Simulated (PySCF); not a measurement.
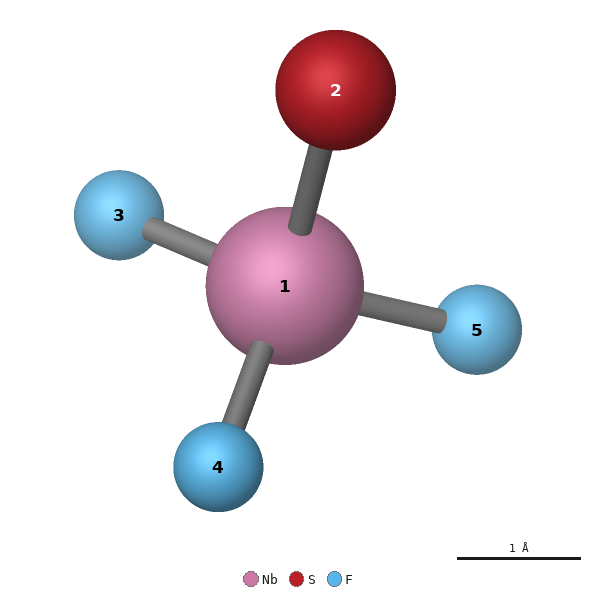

Charge 0, singlet. The computed structure is the end point of a PBE/def2-SVP with core potentials optimisation.

Give the bond lengths.

| bond | length (Å) |
| --- | --- |
| Nb1–S2 | 2.153 |
| Nb1–F3 | 1.865 |
| Nb1–F4 | 1.865 |
| Nb1–F5 | 1.865 |

The search tried a few shapes and spins; others may lie lower.

Run time: the run behind this (5 atoms in its input) took 23 s of wall time on 4 threads (processor not recorded).
